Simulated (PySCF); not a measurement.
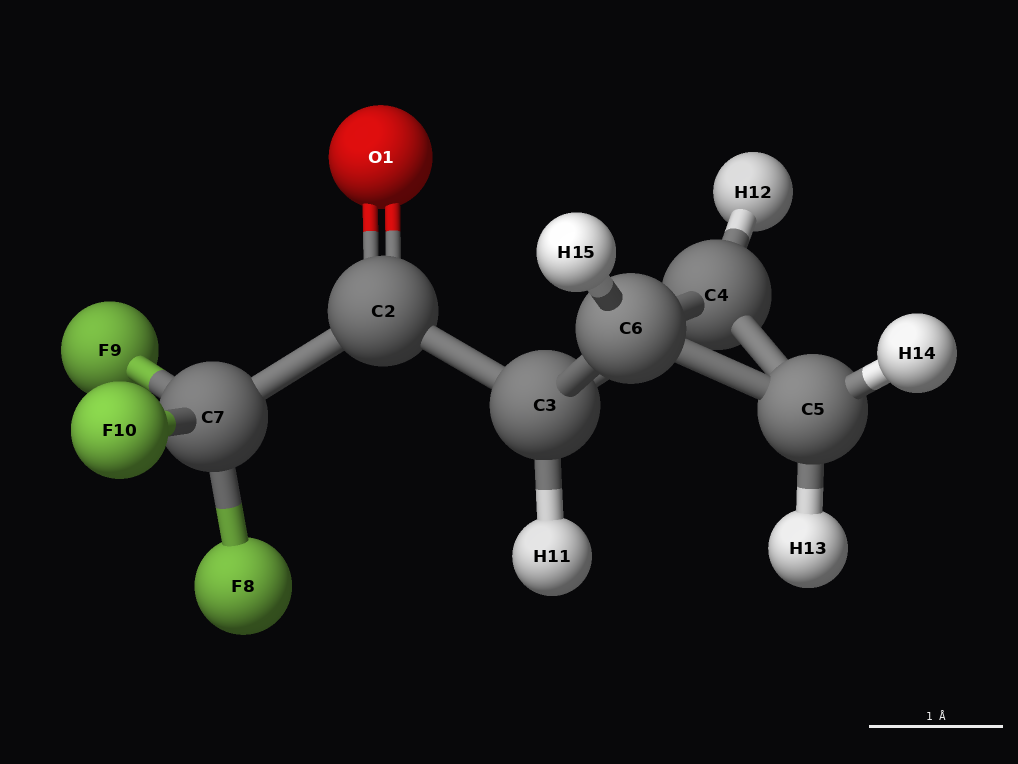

Atoms carry their numbers in the input. Geometry: a frame of a GFN2-xTB molecular-dynamics simulation, not a minimum.

Estimate the angles O1–C2–C3, C2–C3–H11, C3–C4–C6, C3–C4–H12, C3–C6–C5, C3–C6–H15, C4–C3–C6, C4–C5–H14, C5–C6–H15, C6–C4–H12, F8–C7–F10, F9–C7–F10.

```csv
angle,degrees
O1–C2–C3,123.2
C2–C3–H11,119.1
C3–C4–C6,60.5
C3–C4–H12,128.1
C3–C6–C5,93.0
C3–C6–H15,131.3
C4–C3–C6,57.4
C4–C5–H14,117.3
C5–C6–H15,135.6
C6–C4–H12,144.6
F8–C7–F10,105.7
F9–C7–F10,110.0
```

Timing: the PBE0/pcSseg-1 NMR shielding run behind this (15 atoms in its input) took 87 s (wall time) on one thread (processor not recorded).
